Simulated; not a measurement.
# Amorphous SiO₂: density of states

Amorphous SiO₂. The cell has 84 atoms. It was melted and quenched with a classical force field, then relaxed with the functional used here. Computed with PBE (a plane-wave cutoff of 420 eV and the Γ point alone). The curves show what each element contributes.

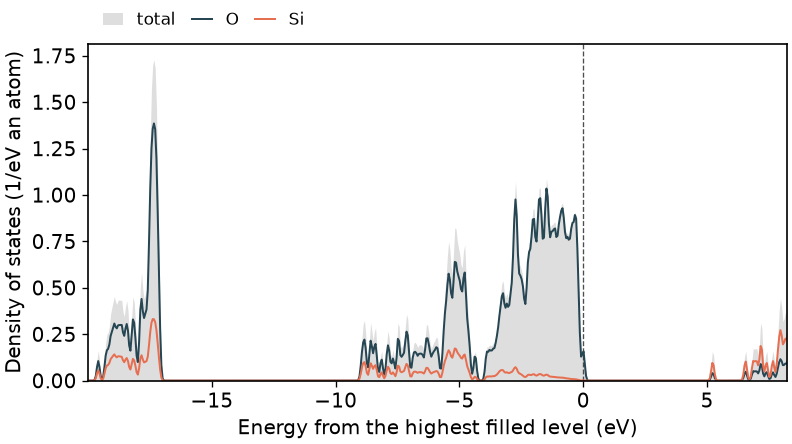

Filled and empty levels are 5.2 eV apart. Only the Γ point was run; other k-points may narrow this a little. The uppermost 1.5 eV of filled states are almost all O p. Above the gap the curves fall short of the total, since atomic orbitals describe the empty states only in part. The lone peak at 5.2 eV is a single level: the Γ point catches only the bottom of that band, and more k-points would fill the empty stretch above it. PBE as a rule gives too small a gap. This cell is one sample of the disorder; single levels at the edges of the gap, and with them its width, differ from sample to sample.

The run (SCF and DOS, PBE, SiO2, 84 atoms, k-mesh 1×1×1, cutoff 420 eV) took 15 s on 4 threads of Arm Neoverse V2, shared host.
